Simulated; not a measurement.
# Calculations on C2H8BN

### Relaxation

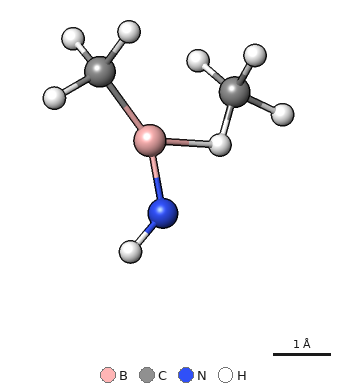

C₂H₈BN (started from a transition state, displaced along its imaginary mode), before the relaxation. Style: ball-and-stick. Shown at a tilt.

Computed with RKS PBE0-D4/def2-TZVP.

Input file:
```yaml
crystal:
  periodic: [false, false, false]
  atoms:
    - {symbol: B, position_ang: [-0.010154, -0.466281, -0.462273]}
    - {symbol: C, position_ang: [1.075199, 0.702349, 0.781767]}
    - {symbol: N, position_ang: [0.868566, -1.185732, -1.107137]}
    - {symbol: H, position_ang: [1.285577, 0.007032, 0.100027]}
    - {symbol: C, position_ang: [-1.513613, -0.062521, -0.180841]}
    - {symbol: H, position_ang: [2.134929, 0.806626, 0.962910]}
    - {symbol: H, position_ang: [0.671820, 1.657775, 0.431096]}
    - {symbol: H, position_ang: [0.580780, 0.379948, 1.704536]}
    - {symbol: H, position_ang: [0.632903, -1.853041, -1.792896]}
    - {symbol: H, position_ang: [-1.764881, 0.971434, -0.426542]}
    - {symbol: H, position_ang: [-1.860447, -0.251960, 0.837524]}
    - {symbol: H, position_ang: [-2.100680, -0.705729, -0.848071]}
basis:
  gaussian: {orbitals: def2-TZVP}
hamiltonian: {xc: pbe0, dispersion: d4}
relax: {f_tol: 0.005, max_steps: 200}
```

Run as
```bash
dft run in.yaml --threads 4 --pin off --events-out ev --progress --plain --max-ram 9574MiB
```

> What does the optimiser find from here?

B1 moves most after the best rigid fit: 1.06 Å. Largest moves by element: B 1.06 Å, N 0.95 Å, H 0.82 Å, C 0.64 Å. Near-neighbour distances that change, for instance: B1–C2 2.023 → 3.723 Å, B1–H4 1.490 → 2.951 Å, C2–H4 0.996 → 1.090 Å, B1–N3 1.306 → 1.238 Å. Bond angles that change, for instance: B1–N3–H9 123.8° → 179.3°, N3–B1–C5 150.2° → 179.7°, H4–C2–H6 88.6° → 109.6°. Over 15 geometry steps the energy falls by 43.9 kcal/mol. Largest force component: 4.1 eV/Å at the start, 0.0045 eV/Å at the end. The run took 31 s on 4 threads of Arm Neoverse V1, on a shared host.

History of the run:

```
step  E − E(0), kcal/mol  largest force component, eV/Å
   0                0.00                         4.0851
   1              -12.52                         1.4090
   2              -23.41                         1.0630
   3              -29.83                         0.7640
   4              -33.35                         0.9831
   5              -38.50                         0.6465
   6              -41.08                         0.9392
   7              -42.90                         1.1405
   8              -43.80                         0.1447
   9              -43.85                         0.0675
  10              -43.87                         0.0369
  11              -43.87                         0.1171
  12              -43.88                         0.0286
  13              -43.89                         0.0367
  14              -43.89                         0.0009
  15              -43.89                         0.0045
```

The structure at the end:

```xyz
12

B    -0.6447   -1.0404   -1.0834
C     1.4549    1.0571    1.1637
N     0.2542   -1.6786   -1.6464
H     1.5358    0.2840    0.4000
C    -1.7527   -0.2457   -0.3815
H     2.4502    1.3358    1.5087
H     0.9602    1.9336    0.7451
H     0.8743    0.6796    2.0055
H     0.9646   -2.1955   -2.1037
H    -1.6345    0.8250   -0.5608
H    -1.7239   -0.4110    0.6976
H    -2.7385   -0.5440   -0.7445
```

After the run, drawn alike:

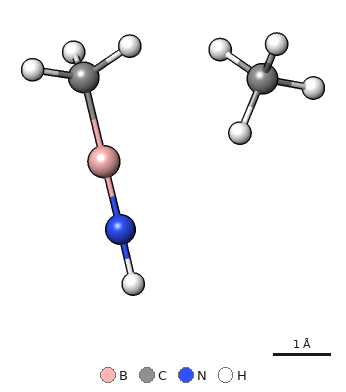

### Relaxation

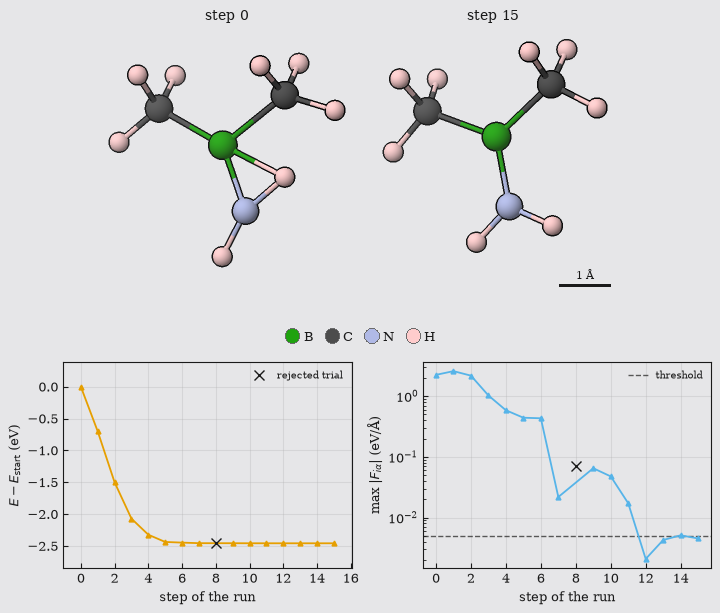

First and last geometry of a relaxation of C2H8BN (started from a transition state, displaced along its imaginary mode), with the history of the run. The picture is a ball-and-stick view, seen at a tilt.

Computed with RKS PBE0-D4/def2-TZVP. Set-up: force threshold 0.005 eV/Å; at most 200 steps.

What do the curves and the structures tell?

It converged. The energy falls by 2.457 eV in 14 accepted moves (15 points after the start). The largest force component goes from 2.2 to 0.0045 eV/Å. The line search rejected the trial step at point 8 of the run, counted from 0. An H atom moves most after the best rigid fit: 0.96 Å. Largest moves by element: H 0.96 Å, B 0.24 Å, C 0.21 Å, N 0.10 Å. Near-neighbour distances that change, for instance: C–H 1.611 → 2.778 Å, B–H 1.474 → 2.122 Å, B–C 1.674 → 1.578 Å, H–N 1.082 → 1.006 Å. Among the angles between lasting bonds that change: B–N–H 72.4° → 123.2°, H–N–H 157.9° → 113.7°, N–B–C 137.9° → 119.6°.

### Reaction

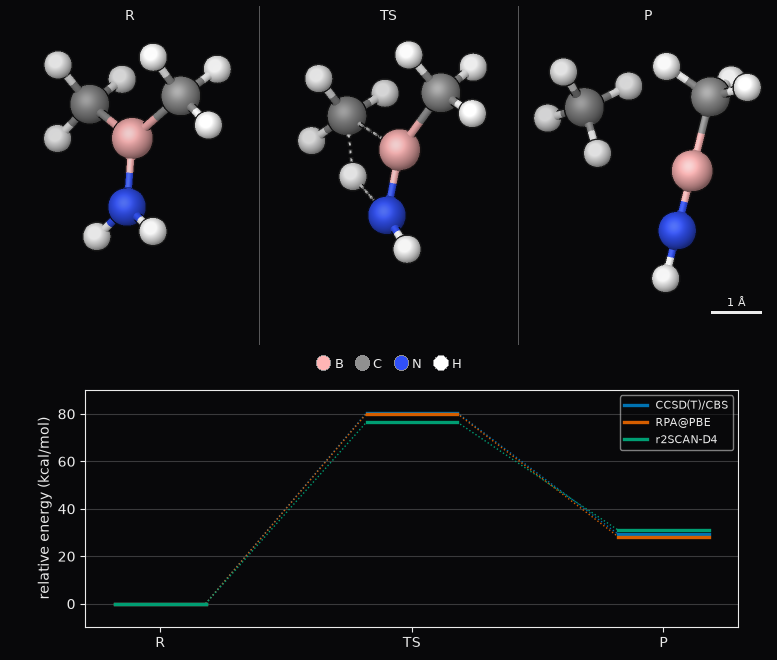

A reaction step of C2H8BN, with its energy diagram. Style: ball-and-stick. Shown from a free direction. Dashed sticks mark bonds that form or break.

Stationary points at PBE0-D4/def2-TZVP, single-point energies with CCSD(T)/CBS, RPA@PBE, r2SCAN-D4 (def2-TZVPP where no basis is named). The energies are electronic, without zero-point or thermal terms, and both ends are the minima reached downhill from the saddle, with any fragments still in contact. CCSD(T)/CBS stands for a frozen-core estimate: MP2 correlation extrapolated from def2-TZVPP and def2-QZVPP, CCSD(T) minus MP2 from the smaller set.

> Describe the step and its energetics.

Counted by bonded pieces, R holds C₂H₈BN and P holds CH₄ + CH₄BN. From R over the saddle to P, a bond forms: C–H (2.78 → 1.30 → 1.09 Å). Bonds break: B–C (1.58 → 1.85 → 3.72 Å), H–N (1.01 → 1.40 → 3.11 Å). The saddle has one imaginary mode, 1366i cm⁻¹. With CCSD(T)/CBS the barrier is 80.5 kcal/mol from R and 51.2 kcal/mol from P, and P lies 29.4 kcal/mol above R.

| level | barrier from R (kcal/mol) | barrier from P (kcal/mol) | P less R (kcal/mol) |
| --- | --- | --- | --- |
| CCSD(T)/CBS | 80.5 | 51.2 | 29.4 |
| RPA@PBE | 80.2 | 51.9 | 28.3 |
| r2SCAN-D4 | 76.6 | 45.5 | 31.1 |

Against CCSD(T)/CBS, RPA@PBE comes closest on the barrier from R (−0.4 kcal/mol) and r2SCAN-D4 misses most (−4.0 kcal/mol).

### Path

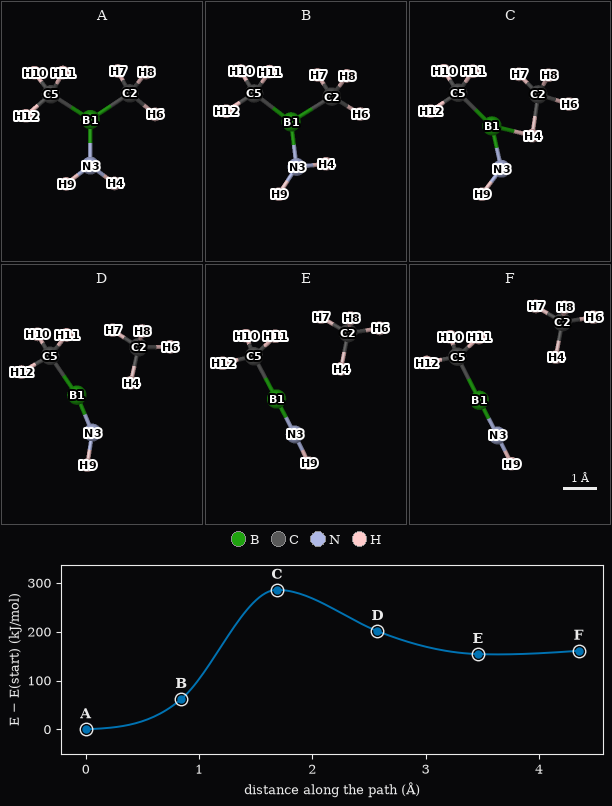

A nudged-elastic-band calculation for C$_{2}$H$_{8}$BN. Images are numbered from 0 (start) to 5 (end). Frames A to F are images 0, 1, 2, 3, 4, 5. The picture is a ball-and-stick view, seen at a tilt.

These are results of RKS SPW92 (LDA)/def2-SVP, not measurements.

Input
```yaml
crystal:
  periodic: [false, false, false]
  atoms:
    - {symbol: B, position_ang: [0.100359, -0.118633, -0.109517]}
    - {symbol: C, position_ang: [0.851677, 0.833948, 0.899192]}
    - {symbol: N, position_ang: [0.838496, -0.986968, -0.919321]}
    - {symbol: H, position_ang: [1.842645, -1.038727, -0.898165]}
    - {symbol: C, position_ang: [-1.473730, -0.102642, -0.216265]}
    - {symbol: H, position_ang: [1.940947, 0.740609, 0.877445]}
    - {symbol: H, position_ang: [0.603021, 1.881764, 0.699347]}
    - {symbol: H, position_ang: [0.521979, 0.642988, 1.926276]}
    - {symbol: H, position_ang: [0.415060, -1.616645, -1.579404]}
    - {symbol: H, position_ang: [-1.828683, 0.893960, -0.500580]}
    - {symbol: H, position_ang: [-1.930157, -0.312036, 0.757141]}
    - {symbol: H, position_ang: [-1.881612, -0.817718, -0.936051]}
basis:
  gaussian: {orbitals: def2-SVP}
hamiltonian: {xc: lda}
neb:
  images: 4
  climbing: true
  max_iterations: 25
  initial_path: idpp
  final_atoms:
    - {symbol: B, position_ang: [-0.633710, -1.044513, -1.085983]}
    - {symbol: C, position_ang: [1.443361, 1.065470, 1.170350]}
    - {symbol: N, position_ang: [0.271353, -1.678408, -1.643926]}
    - {symbol: H, position_ang: [1.532218, 0.292224, 0.407666]}
    - {symbol: C, position_ang: [-1.749379, -0.255077, -0.390305]}
    - {symbol: H, position_ang: [2.435500, 1.349523, 1.520260]}
    - {symbol: H, position_ang: [0.946262, 1.939076, 0.748600]}
    - {symbol: H, position_ang: [0.860472, 0.685550, 2.009436]}
    - {symbol: H, position_ang: [0.986816, -2.191892, -2.097143]}
    - {symbol: H, position_ang: [-1.635880, 0.816116, -0.569715]}
    - {symbol: H, position_ang: [-1.725250, -0.419459, 0.689007]}
    - {symbol: H, position_ang: [-2.731765, -0.558710, -0.758146]}
```

Launched with:
```bash
dft run in.yaml --threads 4 --pin off --events-out ev --progress --plain --max-ram 9574MiB
```

What happens along the path, and what is the barrier?

Answer. Breaking: B1–C2 (1.58 → 1.87 at the top → 3.72 Å), N3–H4 (1.01 → 1.46 at the top → 3.11 Å). Forming: C2–H4 (2.78 → 1.27 at the top → 1.09 Å). The energy climbs by 285.9 kJ/mol to image 2 and then falls by 124.9 kJ/mol, so the end point sits at +161.0 kJ/mol. The band converged in 16 iterations. The largest component of the band force went from 5.1 to 0.041 eV/Å. The climbing image converged on the top of the path. The largest force component is 0.80 eV/Å at the start and 0.82 eV/Å at the end; unless such forces sit on atoms held in place, that end is no minimum, and the barrier measured from it can be far off.

Cost: 49 s on 4 threads of Arm Neoverse V1, on a shared host.
